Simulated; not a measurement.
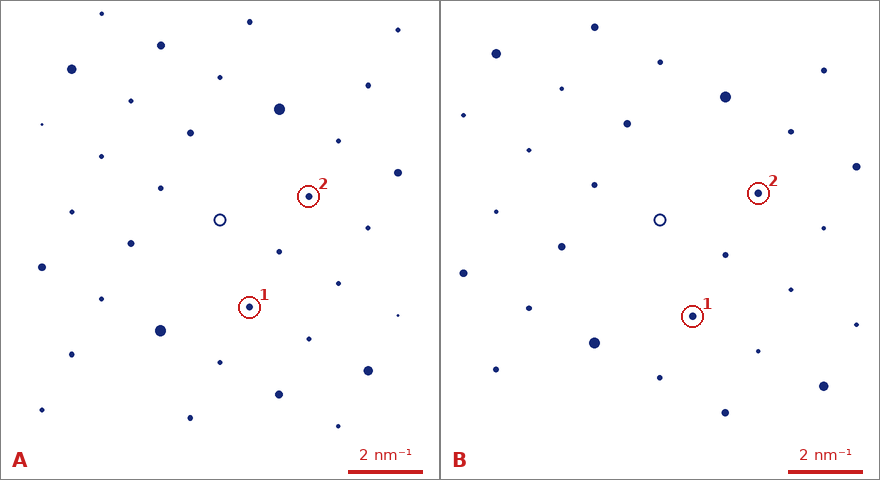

Kinematic electron diffraction patterns (200 kV, B = 0.5 Å², same scale) along [010] of the run's own cell, for the start and the end of one relaxation of SrMgBiO2 with DFT, PAW plane waves, pbe. k mesh 5×5×4. The start is a generated model structure, and the relaxation ends in the nearest stationary point of its symmetry, not necessarily the ground state. Spot 1 is -1 0 -1 and spot 2 is -1 0 1 in both.

Start structure:

```
Mg O Sr Bi
1.0
     5.39973    0.00000    0.00000
     2.69986   -6.22261    0.00000
     0.00000    0.00000   -5.27467
Mg O Sr Bi
2 4 2 2
Cartesian
  5.3997 -3.1798 -3.9560
  2.6999 -3.0429 -1.3187
  1.3337 0.0000 0.0000
  4.0660 0.0000 -2.6373
  4.0660 0.0000 0.0000
  1.3337 0.0000 -2.6373
  2.6999 -1.1823 -3.9560
  5.3997 -5.0403 -1.3187
  2.6999 -5.3029 -3.9560
  5.3997 -0.9197 -1.3187
```

Q: Which pattern belongs to the start structure, and which to the relaxed one?

A: B is the start: its cell gives d(1) = 3.611 Å, d(2) = 3.611 Å and an angle of 86.4°. A is the relaxed structure, with d(1) = 3.994 Å (+10.6 %), d(2) = 3.994 Å (+10.6 %) and 86.1°.

Q: What did the relaxation do to the structure and the energy?

A: The volume changed by +41.0 % to 24.99 Å³ an atom; with the mean shift removed, the atoms moved by up to 0.20 Å relative to the cell; the space group stayed Cmcm (No. 63); the free energy fell by 470 meV an atom. Relaxed cell: a = 5.905 Å, b = 7.816 Å, c = 5.848 Å, α = 90.00°, β = 90.00°, γ = 67.81°.

The run behind this (10 atoms in its input) took 5.1 min of wall time on 2 threads of Arm Neoverse V1, with a peak memory of 0.7 GiB. Launch command: `dft run input.yaml --threads 2 --pin off --max-ram 3584MiB --backend cpu --events-out ev --progress --plain --runs-dir out`. The host was shared, so the time is rough. The program was a development build.
